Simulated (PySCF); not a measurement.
## Electronic structure of C7H12F (doublet) in real space

```xyz
20

C     2.2989    0.2632   -0.6449
C     1.2136   -0.4153    0.1956
C     0.1118   -0.9908   -0.6105
C    -1.2239   -0.6465   -0.0751
C    -1.9469    0.3643   -0.9847
F    -3.2208    0.5993   -0.5252
C    -0.9136   -0.0460    1.3049
C     0.4902    0.5436    1.1563
H     3.0717    0.6768   -0.0012
H     1.8706    1.0689   -1.2370
H     2.7581   -0.4540   -1.3205
H     1.7053   -1.2109    0.7796
H     0.2657   -1.5580   -1.5081
H    -1.8867   -1.5185   -0.0020
H    -2.0443   -0.0232   -2.0036
H    -1.4316    1.3287   -0.9972
H    -0.9063   -0.8409    2.0517
H    -1.6522    0.6966    1.6033
H     0.4356    1.5343    0.7018
H     0.9998    0.6390    2.1137
```

Geometry: GFN2-xTB.

Method: PySCF 2.14.0, density-fitted response routines, UKS B3LYP, pcH-1 on C F H, non-relativistic, mean-field spin-orbit, GIAO.

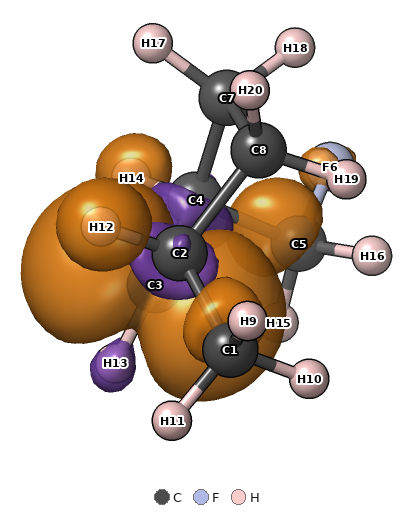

Figure 1. Isosurfaces of the spin density (α minus β) at +0.02 (orange) and −0.02 e/Å³ (purple), seen at an oblique angle.

Which atoms carry the spin?

The unpaired spin (1 electron) lies mostly on C3 (about 0.7), in electrons by Hirshfeld's partition.

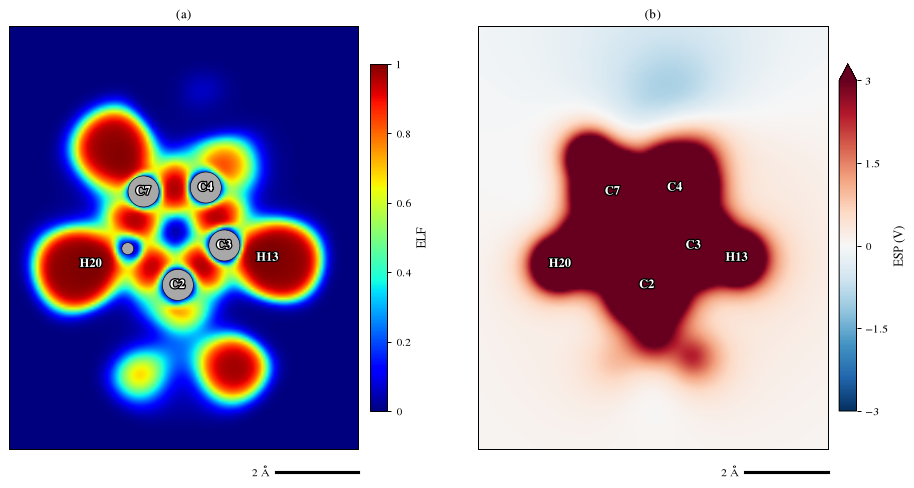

Figure 2. (a) electron localisation function; (b) molecular electrostatic potential on the plane of atoms C2, C3 and H13. Grey discs cover the atomic cores in the ELF map.

What does the map show?

- Atoms in the plane: C and H.
- C–C (1.48 Å): the ELF peaks at about 0.95 between the atoms (a covalent bond).
- C–H (1.07 Å): the ELF climbs to about 1 towards the hydrogen, as it does in any bond to H (an ordinary covalent bond to hydrogen).
- C–C (1.54 Å): the ELF peaks at about 0.95 between the atoms, as expected for a covalent bond.
- In this plane, outside the dense part of the molecule, the potential is most negative (−1.0 V) near F6, which lies off the plane.

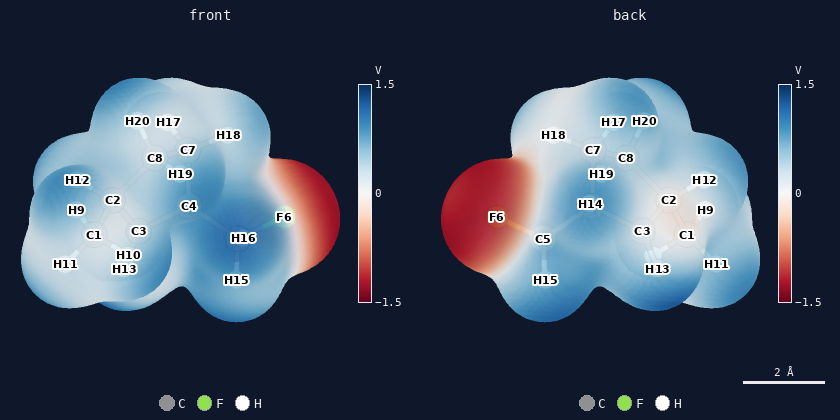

Figure 3. The electrostatic potential painted on the density surface at 0.004 e/bohr³, seen from the front and from behind; red is negative and blue positive.

Which sites attract a positive test charge, and which a negative one?

A positive charge is drawn to the negative regions and a negative charge to the positive ones. The most negative region (about −1.3 V) lies over F6, the most positive (about +1.2 V) over H13, H15 and H16.

Timing: the PySCF run behind this (20 atoms in its input) took 1.8 min of wall time on one thread of Arm Neoverse V1, with a peak memory of 1 GiB. The host was shared with other jobs.
